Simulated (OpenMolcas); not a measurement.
**BOF: excited-state calculation (part 1 of 4)**

System: BOF, SMILES O=BF.
Method: MRCI/ANO-S-VDZ (OpenMolcas 26.06).

The geometry comes from this level: PBE0-D4/def2-TZVP.

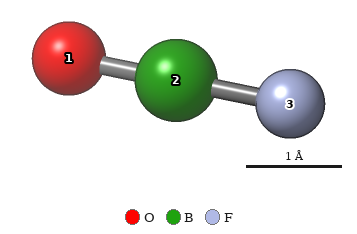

**Figure 1.** The structure as given in the input (ball-and-stick view, seen at a tilt; atoms are numbered from 1 in the order of the input). Bond lengths as drawn: B–F 1.28 Å and B–O 1.21 Å.

The input
```
&GATEWAY
COORD
3
angstrom
O        0.983100      -0.565100       0.479900
B        0.020300      -0.011600       0.009900
F       -1.003400       0.576800      -0.489800
BASIS
ANO-S-VDZ
GROUP
NoSym
&SEWARD
&RASSCF
FILEORB
$CurrDir/step2.RasOrb
SPIN
1
NACTEL
2 0 0
INACTIVE
10
RAS2
2
CIROOT
2 2 1
ORBLISTING
Few
ORBAPPEAR
Compact
&MOTRA
LUMORB
FROZEN
3
&GUGA
ELECTRONS
16
SPIN
1
INACTIVE
7
ACTIVE
2
CIALL
1
&MRCI
SDCI
NRROOTS
2
ROOTS
1 2
```

Run as:
```bash
export MOLCAS_MEM=1860
pymolcas step5.inp > step5.log
```

Output
```
--- Start Module: gateway ---

                                              &GATEWAY

                       available to each process: 1.9 GB of memory, 1 thread

++    Symmetry information:
      ---------------------

                    Character Table for C1

                             E
                    a        1  x, y, xy, Rz, z, xz, Ry, yz, Rx, I
--

++    Basis set information:
      ----------------------

      Basis set label: O.ANO-S...3S2P.

      Electronic valence basis set:
      ------------------
      Associated Effective Charge   8.000000 au
      Associated Actual Charge      8.000000 au
      Nuclear Model: Point charge

      Shell  nPrim  nBasis  Cartesian Spherical Contaminant
         s      10       3        X
         p       6       2        X

      Basis set label: B.ANO-S...3S2P.

      Electronic valence basis set:
      ------------------
      Associated Effective Charge   5.000000 au
      Associated Actual Charge      5.000000 au
      Nuclear Model: Point charge

      Shell  nPrim  nBasis  Cartesian Spherical Contaminant
         s      10       3        X
         p       6       2        X

      Basis set label: F.ANO-S...3S2P.

      Electronic valence basis set:
      ------------------
      Associated Effective Charge   9.000000 au
      Associated Actual Charge      9.000000 au
      Nuclear Model: Point charge

      Shell  nPrim  nBasis  Cartesian Spherical Contaminant
         s      10       3        X
         p       6       2        X
--

++    Molecular structure info:
      -------------------------

                    ************************************************
                    **** Cartesian Coordinates / bohr, angstrom ****
                    ************************************************

     Center  Label                x              y              z                     x              y              z
        1      O1               1.857790      -1.067884       0.906880              0.983100      -0.565100       0.479900
        2      B2               0.038361      -0.021921       0.018708              0.020300      -0.011600       0.009900
        3      F3              -1.896151       1.089994      -0.925588             -1.003400       0.576800      -0.489800

                    ***************************************
                    *    InterNuclear Distances / bohr    *
                    ***************************************

               1 O1            2 B2            3 F3
    1 O1       0.000000
    2 B2       2.278861        0.000000
    3 F3       4.701749        2.422889        0.000000

                    *******************************************
                    *    InterNuclear Distances / angstrom    *
                    *******************************************

               1 O1            2 B2            3 F3
    1 O1       0.000000
    2 B2       1.205921        0.000000
    3 F3       2.488059        1.282137        0.000000

                    **************************************
                    *    Valence Bond Angles / degree    *
                    **************************************
                          Atom centers                 Phi
                      1 O1       2 B2       3 F3       180.00
--

            Nuclear Potential Energy             51.43895012 au

--- Stop Module: gateway /rc=_RC_ALL_IS_WELL_ ---

--- Start Module: seward ---

                                              &SEWARD

                       available to each process: 1.9 GB of memory, 1 thread

               SEWARD will generate:
                  Multipole Moment integrals up to order  2
                  Kinetic Energy integrals
                  Nuclear Attraction integrals (point charge)
                  One-Electron Hamiltonian integrals
                  Velocity integrals
                  Orbital angular momentum around ( -0.1280   0.0736  -0.0625 )
                  Velocity quadrupole around ( -0.1280   0.0736  -0.0625 )
                  Two-Electron Repulsion integrals

                   Integrals are discarded if absolute value <: 1.00E-14
                   Integral cutoff threshold is set to       <: 1.00E-16

            Nuclear Potential Energy             51.43895012 au

      Basis set specifications :
      Symmetry species         a
      Basis functions           27

--- Stop Module: seward /rc=_RC_ALL_IS_WELL_ ---

--- Start Module: rasscf ---

                                              &RASSCF

                       available to each process: 1.9 GB of memory, 1 thread

      Header of the ONEINT file:
      --------------------------

      OrdInt status: non-squared

      Cartesian coordinates in angstrom:
      -----------------------------------------------------
      No.  Label        X            Y            Z
      -----------------------------------------------------
       1   O1         0.98310000  -0.56510000   0.47990000
       2   B2         0.02030000  -0.01160000   0.00990000
       3   F3        -1.00340000   0.57680000  -0.48980000
      -----------------------------------------------------
      Nuclear repulsion energy =   51.43895012

++    Wave function specifications:
      -----------------------------

      Number of closed shell electrons          20
      Number of electrons in active shells       2
      Max number of holes in RAS1 space          0
      Max nr of electrons in RAS3 space          0
      Number of inactive orbitals               10
      Number of active orbitals                  2
      Number of secondary orbitals              15
      Spin quantum number                      0.0
      State symmetry                             1
--

++    Orbital specifications:
      -----------------------

      Symmetry species                           1
                                                 a
      Frozen orbitals                            0
      Inactive orbitals                         10
      Active orbitals                            2
      RAS1 orbitals                              0
      RAS2 orbitals                              2
      RAS3 orbitals                              0
      Secondary orbitals                        15
      Deleted orbitals                           0
      Number of basis functions                 27
--

++    CI expansion specifications:
      ----------------------------

      Number of CSFs                             3
      Number of spin combinations                3
      Number of determinants                     4
      Number of root(s) required                 2
      Root chosen for geometry opt.              2
      CI roots used                              1     2
      weights                                0.500 0.500
      highest root included in the CI            2
      max. size of the explicit Hamiltonian      3
--

++    Optimization specifications:
      ----------------------------

      RASSCF algorithm: Conventional
      Maximum number of macro iterations       200
      Maximum number of SX iterations          100
      Threshold for RASSCF energy            1.000E-08
      Threshold for max MO rotation          1.000E-01
      Threshold for max BLB element          1.000E-04
      Level shift parameter                  5.000E-01
      Make Quasi-Newton update
--

      The MO-coefficients are taken from the file:
      step2.RasOrb
      Title: RASSCF average (pseudo-natural) orbitals

      Total molecular charge    0.00

      ************************************************************************************************************************
      *                                            Wave function control section                                             *
      ************************************************************************************************************************

                                         RASSCF iterations: Energy and convergence statistics
                                         ----------------------------------------------------

          iter iter root      energy       change     param      element    value   shift minimum  type update hh:mm:ss
 Nr of preliminary CI iterations:   1
        1   1   56    0  -198.81891250    0.00E+00  -4.06E-02   10  20 1 -6.98E-02*  0.16   0.00    SX    NO    0:00:00
        2   1    8    0  -198.82891812   -1.00E-02* -3.26E-02   12  21 1 -3.99E-02*  0.13   0.00    SX    NO    0:00:00
        3   1   11    0  -198.83213450   -3.22E-03* -1.96E-02   10  16 1  2.82E-02*  0.14   0.00    SX    NO    0:00:00
        4   1   12    0  -198.83337287   -1.24E-03* -1.44E-02   12  21 1 -1.68E-02*  0.13   0.00    SX    NO    0:00:00
        5   1    9    0  -198.83388004   -5.07E-04* -6.29E-03   10  16 1  1.35E-02*  0.14   0.66    QN   YES    0:00:00
        6   1    8    0  -198.83424272   -3.63E-04*  6.29E-03   10  16 1  3.86E-03*  0.13   1.29    QN   YES    0:00:00
        7   1    7    0  -198.83431162   -6.89E-05*  2.58E-03   12  17 1  1.18E-03*  0.13   1.41    LS   YES    0:00:00
        8   1    7    0  -198.83431809   -6.47E-06*  1.85E-03    7  18 1 -1.65E-03*  0.13   1.01    QN   YES    0:00:00
        9   1    7    0  -198.83432537   -7.28E-06*  1.42E-03    7  18 1 -4.91E-04*  0.13   1.35    QN   YES    0:00:00
       10   1    6    0  -198.83432656   -1.19E-06*  7.77E-04    9  24 1  2.59E-04*  0.13   1.05    QN   YES    0:00:00
       11   1    6    0  -198.83432688   -3.24E-07*  8.51E-04   12  21 1  1.51E-04*  0.13   1.61    QN   YES    0:00:00
       12   1    6    0  -198.83432709   -2.09E-07*  2.98E-04    7  18 1  7.96E-05   0.13   1.34    QN   YES    0:00:00
       13   1    5    0  -198.83432714   -4.64E-08*  2.31E-04   12  17 1  3.32E-05   0.13   1.52    QN   YES    0:00:00
       14   1    5    0  -198.83432716   -2.17E-08*  2.16E-04   12  17 1  2.90E-05   0.13   1.66    QN   YES    0:00:00
       15   1    5    0  -198.83432717   -1.36E-08*  2.08E-04    7  18 1 -2.51E-05   0.13   1.70    QN   YES    0:00:00
       16   1    5    0  -198.83432718   -1.02E-08* -2.10E-04    7  18 1 -1.83E-05   0.13   1.83    QN   YES    0:00:00
       17   1    5    0  -198.83432719   -8.53E-09  -1.56E-04   12  17 1 -1.58E-05   0.13   1.64    QN   YES    0:00:00
      Convergence after 17 iterations
       18   1    5    0  -198.83432720   -4.68E-09  -1.56E-04   12  21 1  1.06E-05   0.13   1.64    QN   YES    0:00:00

      ************************************************************************************************************************
                                                      Wave function printout:
                       occupation of active orbitals, and spin coupling of open shells (u,d: Spin up or down)
      ************************************************************************************************************************

      Note: transformation to natural orbitals
      has been made, which may change the order of the CSFs.

      printout of CI-coefficients larger than  0.05 for root  1
      energy=    -198.985985
      conf/sym  11     Coeff  Weight
             3  02   0.99989 0.99978

      printout of CI-coefficients larger than  0.05 for root  2
      energy=    -198.682669
      conf/sym  11     Coeff  Weight
             2  ud   1.00000 1.00000

      Natural orbitals and occupation numbers for root  1
      sym 1:   0.000434   1.999566

      Natural orbitals and occupation numbers for root  2
      sym 1:   0.999846   1.000154

      ************************************************************************************************************************
      *                                                    Final results                                                     *
      ************************************************************************************************************************

++    Final optimization conditions:
      ------------------------------

      Average CI energy                            -198.83432720
      RASSCF energy for state  2                   -198.68266929
      Super-CI energy                                -0.00000000
      RASSCF energy change                           -0.00000000
      Max change in MO coefficients              -1.959E-04
      Max non-diagonal density matrix element    -1.557E-04
      Maximum BLB matrix element                  1.059E-05
      (orbital pair  12,  21 in symmetry   1)
      Norm of electronic gradient            2.676E-01
--

      Final state energy(ies):
      ------------------------

::    RASSCF root number  1 Total energy:   -198.98598511
::    RASSCF root number  2 Total energy:   -198.68266929

++    Molecular orbitals:
      -------------------

      Pseudonatural active orbitals and approximate occupation numbers

      MOLECULAR ORBITALS FOR SYMMETRY SPECIES 1: a

      INDEX  ENERGY  OCCUPATION COEFFICIENTS ...
          1  -26.3820    2.0000
                19 F3     1s     ( 1.0000)
          2  -20.6687    2.0000
                 1 O1     1s     ( 1.0000)
          3   -7.8806    2.0000
                10 B2     1s     ( 0.9998)
          4   -1.7342    2.0000
                13 B2     2px    (-0.1072)  20 F3     2s     ( 0.8971)  22 F3     2px    ( 0.1003)
          5   -1.4629    2.0000
                 2 O1     2s     ( 0.7395)   4 O1     2px    (-0.1148)  11 B2     2s     ( 0.1804)  13 B2     2px    ( 0.1783)
                15 B2     2py    (-0.1025)
          6   -0.8603    2.0000
                11 B2     2s     ( 0.1865)  13 B2     2px    (-0.2202)  14 B2     3px    ( 0.1012)  15 B2     2py    ( 0.1266)
                17 B2     2pz    (-0.1075)  20 F3     2s     (-0.4065)  22 F3     2px    ( 0.6307)  24 F3     2py    (-0.3625)
                26 F3     2pz    ( 0.3079)
          7   -0.7812    2.0000
                 8 O1     2pz    ( 0.1529)  17 B2     2pz    ( 0.1753)  22 F3     2px    (-0.2799)  24 F3     2py    ( 0.2168)
                26 F3     2pz    ( 0.8287)
          8   -0.7723    2.0000
                15 B2     2py    ( 0.1493)  22 F3     2px    ( 0.4793)  24 F3     2py    ( 0.7948)
          9   -0.7309    2.0000
                 2 O1     2s     (-0.6387)   3 O1     3s     (-0.1308)   4 O1     2px    (-0.5553)   6 O1     2py    ( 0.3194)
                 8 O1     2pz    (-0.2711)  11 B2     2s     ( 0.3270)  13 B2     2px    ( 0.2619)  14 B2     3px    (-0.1322)
                15 B2     2py    (-0.1505)  17 B2     2pz    ( 0.1278)
         10   -0.6233    2.0000
                 4 O1     2px    (-0.2672)   6 O1     2py    ( 0.2070)   8 O1     2pz    ( 0.7912)  17 B2     2pz    ( 0.2166)
                22 F3     2px    ( 0.1098)  26 F3     2pz    (-0.3251)
         11    0.0203    0.5002
                 2 O1     2s     (-0.5756)   3 O1     3s     (-0.1116)   4 O1     2px    ( 0.2435)   6 O1     2py    (-0.1401)
                 8 O1     2pz    ( 0.1189)  10 B2     1s     ( 0.1534)  11 B2     2s     ( 1.3606)  12 B2     3s     ( 0.5322)
                20 F3     2s     (-0.5532)  21 F3     3s     (-0.1375)  22 F3     2px    (-0.2983)  24 F3     2py    ( 0.1713)
                26 F3     2pz    (-0.1456)
         12   -0.4954    1.4998
                 4 O1     2px    (-0.4473)   6 O1     2py    (-0.7413)  13 B2     2px    (-0.1344)  15 B2     2py    (-0.2229)
                16 B2     3py    ( 0.1009)  22 F3     2px    ( 0.1349)  24 F3     2py    ( 0.2238)
         13    0.0765    0.0000
                 4 O1     2px    ( 0.1317)   6 O1     2py    (-0.1020)   8 O1     2pz    (-0.3900)   9 O1     3pz    (-0.1776)
                13 B2     2px    (-0.3071)  14 B2     3px    (-0.2368)  15 B2     2py    ( 0.2378)  16 B2     3py    ( 0.1834)
                17 B2     2pz    ( 0.9092)  18 B2     3pz    ( 0.7009)  26 F3     2pz    (-0.2604)
         14    0.0782    0.0000
                 4 O1     2px    (-0.2111)   5 O1     3px    (-0.1030)   6 O1     2py    (-0.3499)   7 O1     3py    (-0.1707)
                13 B2     2px    ( 0.4960)  14 B2     3px    ( 0.4088)  15 B2     2py    ( 0.8224)  16 B2     3py    ( 0.6778)
                22 F3     2px    (-0.1426)  24 F3     2py    (-0.2365)
         15    0.1203    0.0000
                 2 O1     2s     (-0.3774)   3 O1     3s     (-0.1220)   4 O1     2px    (-0.1629)   5 O1     3px    (-0.1075)
                13 B2     2px    ( 0.6655)  14 B2     3px    ( 0.7768)  15 B2     2py    (-0.3826)  16 B2     3py    (-0.4465)
                17 B2     2pz    ( 0.3249)  18 B2     3pz    ( 0.3792)  20 F3     2s     ( 0.3166)  22 F3     2px    (-0.1205)

--

      Von Neumann Entropy (Root   1) =  0.00295

      Mulliken population analysis for root number:  1
      -----------------------------------------------

++    Molecular charges:
      ------------------

      Mulliken charges per centre and basis function type
      ---------------------------------------------------

                O1      B2      F3
      1s       2.0002  2.0005  2.0000
      2s       1.7985  0.4797  1.9218
      2px      1.4829  0.4697  1.6851
      2pz      1.6394  0.4024  1.8581
      2py      1.6052  0.4261  1.8317
      3s      -0.0039  0.0843 -0.0024
      3px      0.0098  0.1713  0.0038
      3pz     -0.0026  0.0681 -0.0077
      3py      0.0007  0.0839 -0.0065
      Total    8.5301  4.1860  9.2838

      N-E     -0.5301  0.8140 -0.2838

      Total electronic charge=   22.000000

      Total            charge=   -0.000000
--

      Expectation values of various properties for root number:  1
      -----------------------------------------------------------

++    Molecular properties:
      ---------------------

      Charge (e):
                      =   -0.0000
      Dipole Moment (debye):
      Origin of the operator (angstrom)=   -0.0677    0.0390   -0.0331
                   X= -2.2846E+00               Y=  1.3135E+00               Z= -1.1153E+00           Total=  2.8616E+00
      Quadrupole Moment (debye*angstrom):
      Origin of the operator (angstrom)=   -0.0677    0.0390   -0.0331
                  XX= -2.0885E+01              XY=  3.4486E+00              XZ= -2.9716E+00              YY= -1.6861E+01
                  YZ=  1.7151E+00              ZZ= -1.6210E+01
      In traceless form (debye*angstrom)
                  XX= -4.3489E+00              XY=  5.1728E+00              XZ= -4.4574E+00              YY=  1.6860E+00
                  YZ=  2.5727E+00              ZZ=  2.6629E+00
--
```

Cost: the OpenMolcas run behind this (3 atoms in its input) needed 3.3 s (wall time) on one thread of Arm Neoverse V2. The host was shared, so the time is rough.
